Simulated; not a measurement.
# Band structure of MoSi₂P₄ bilayer

MoSi₂P₄ bilayer, with a = 3.413 Å in the plane. The bands below were computed with PBE and spin–orbit coupling (a plane-wave cutoff of 420 eV and 12 × 12 × 1 k-points). Zero is the top of the valence band.

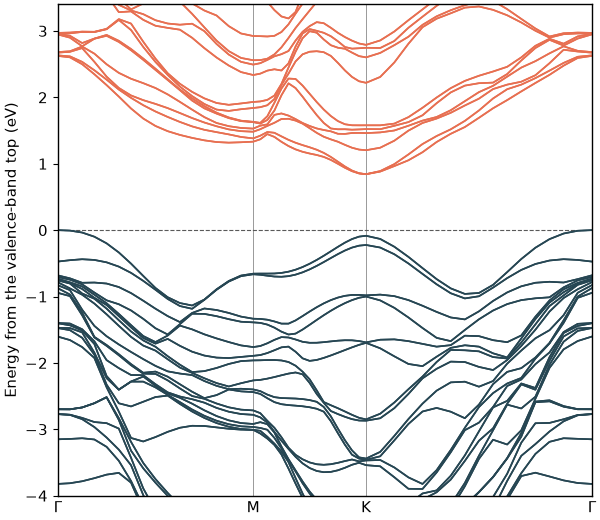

Along this path the valence-band top lies at Γ and the conduction-band bottom at K. The gap between them is 0.84 eV and indirect; the smallest vertical gap is 0.93 eV, at K. PBE as a rule gives too small a gap, so the measured one is probably larger.

| point | highest filled (eV) | lowest empty (eV) | difference (eV) |
| --- | --- | --- | --- |
| Γ | 0.00 | 2.62 | 2.62 |
| M | −0.66 | 1.33 | 1.99 |
| K | −0.09 | 0.84 | 0.93 |

Cost of the run (SCF and bands, PBE, spin-orbit, Si2MoP4, 14 atoms, k-mesh 12×12×1, cutoff 420 eV): 3.2 min of wall time on 4 threads of Intel Xeon Platinum 8375C at 2.90GHz (Ice Lake), shared host.
